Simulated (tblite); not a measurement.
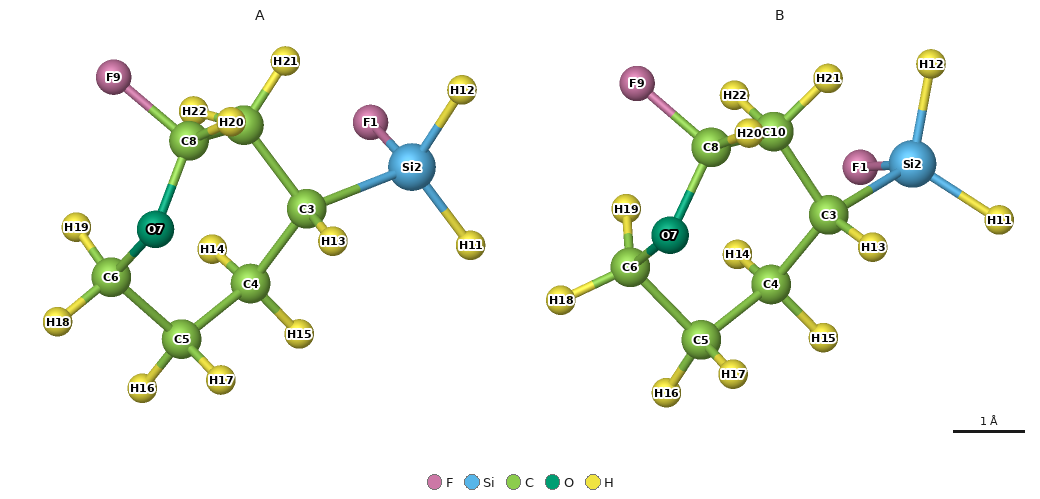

Two geometries of C6H12F2OSi, drawn at one scale. One is the start of a relaxation, the other its converged end. The picture is a ball-and-stick view, seen from a free direction.

All numbers below come from tblite, GFN2-xTB geometry optimisation, gas phase. 

**Which one is relaxed?**

Structure A is the relaxed one. H12 moves most after the best rigid fit: 0.94 Å. Largest moves by element: H 0.94 Å, F 0.81 Å, Si 0.30 Å, C 0.28 Å, O 0.14 Å. Some distances before and after: F1–Si2 1.695 → 1.611 Å, C8–C10 1.479 → 1.533 Å, Si2–C3 1.870 → 1.909 Å, C3–C4 1.499 → 1.535 Å. Among the angles between lasting bonds that change: O7–C6–H18 113.7° → 105.0°, C4–C5–C6 105.5° → 113.8°, C5–C6–O7 104.2° → 111.3°. Groups turn about Si2–C3 by about 30°. The energy falls by 81.0 kJ/mol in 125 geometry steps.

The GFN2-xTB geometry optimisation behind this (22 atoms in its input) took 3.6 s on one thread of Intel Xeon at 2.5 GHz, with a peak memory of 0.18 GiB. The host was shared with other jobs, which can slow a run.
